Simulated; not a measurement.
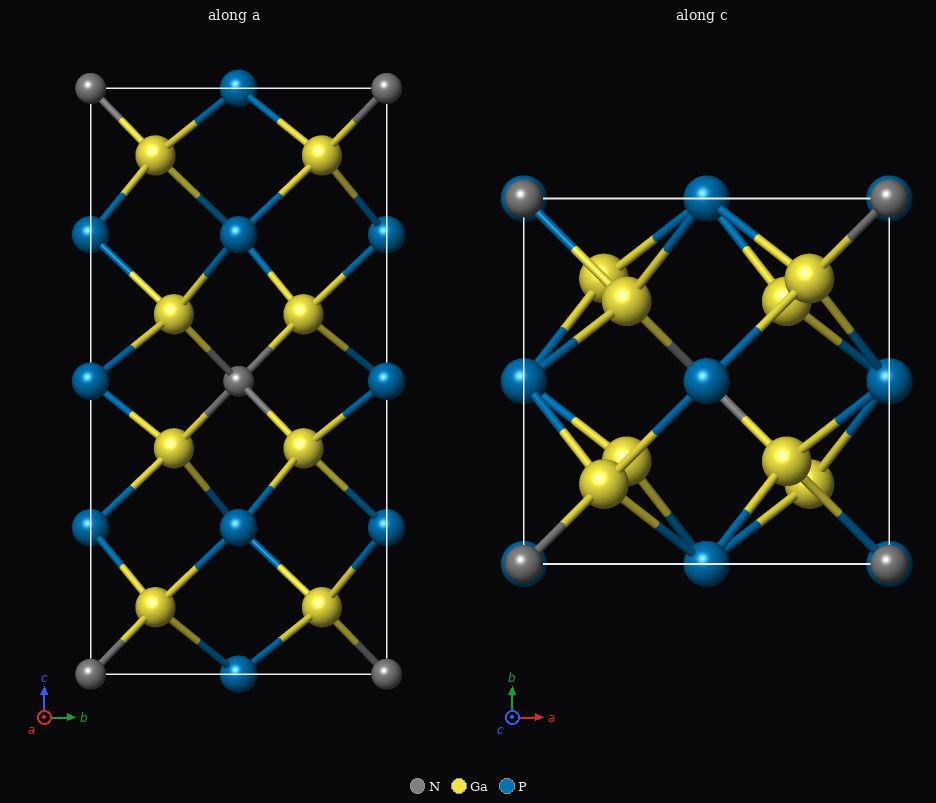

Ball-and-stick drawing of the structure, looking along the a axis and along the c axis. The wireframe shows the conventional unit cell.

Ga4P3N, space group I-42m (No. 121), a = 5.22 Å, b = 5.22 Å, c = 10.34 Å, α = 90.00°, β = 90.00°, γ = 90.00°.

Electronic-structure method: unnamed code, difference of finished runs, DFT, PBE, plane waves, PAW. Parameters: a cutoff energy of 420 eV.

Is the electronic structure metallic or gapped?

Answer. A semiconductor at this level, with a gap of 0.90 eV.

The structure was taken from a structure type filled with these elements by a generator (whether the compound takes this form wasn't checked). Earlier steps of the study may have refined or changed the cell and positions. It went into a calculation with the program.
